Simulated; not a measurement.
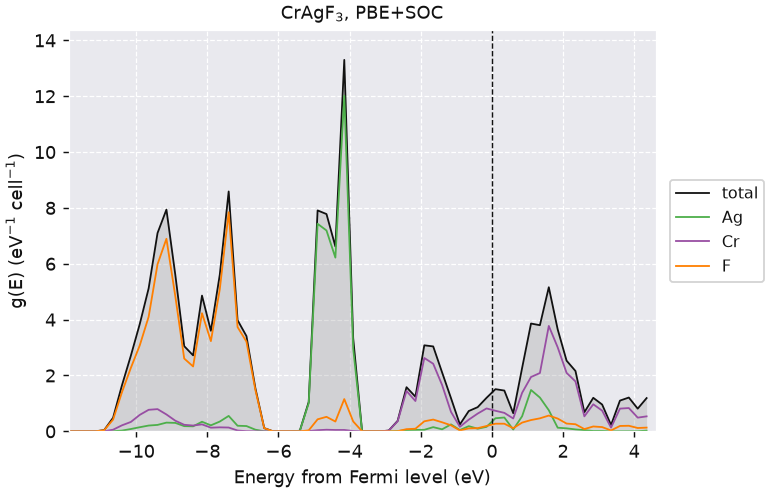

Density of states. Energies are counted from the Fermi level. The partial curves are projected on Löwdin-orthogonalised atomic shells.

System: CrAgF3, space group Pm-3m, 5 atoms in the cell.

```cif
data_structure
_symmetry_space_group_name_H-M 'P 1'
_symmetry_Int_Tables_number 1
_cell_length_a 3.7994
_cell_length_b 3.7994
_cell_length_c 3.7994
_cell_angle_alpha 90.000
_cell_angle_beta 90.000
_cell_angle_gamma 90.000
_cell_volume 54.85
loop_
_atom_site_label
_atom_site_type_symbol
_atom_site_fract_x
_atom_site_fract_y
_atom_site_fract_z
_atom_site_occupancy
Cr1 Cr 0.50000 0.50000 0.50000 1
Ag1 Ag 0.00000 0.00000 0.00000 1
F1 F 0.50000 0.50000 0.00000 1
F2 F 0.00000 0.50000 0.50000 1
F3 F 0.50000 0.00000 0.50000 1
```

DFT with PBE, PAW plane waves, spin-orbit coupling, 6×6×6 k mesh, Fermi-Dirac smearing of 0.017 eV.

Question: Metal or insulator, and how many states lie at the Fermi level?

Answer: It is a metal. The density of states at the Fermi level is about 1.4 per eV and cell (mean within 0.25 eV), or 0.27 per atom.

Question: What carries the states at the Fermi level?

Answer: By projected weight, the states within 0.3 eV of the Fermi level are Cr (60 %), Ag (25 %) and F (20 %).

Question: Where is the tallest peak in the window, and which states make it?

Answer: The tallest peak in the window is at −4.2 eV; by projected weight it is Ag almost alone.

The run is magnetic, with a net spin moment of 3.7 μB a cell, so time reversal doesn't pair the spinor levels. The structure was built from a prototype or by substitution, so it need not be a known phase. The cell is at 31 GPa in this functional.

The run behind this (5 atoms in its input) needed 2.7 min (wall time) on 2 threads (processor not recorded). The program was a development build.
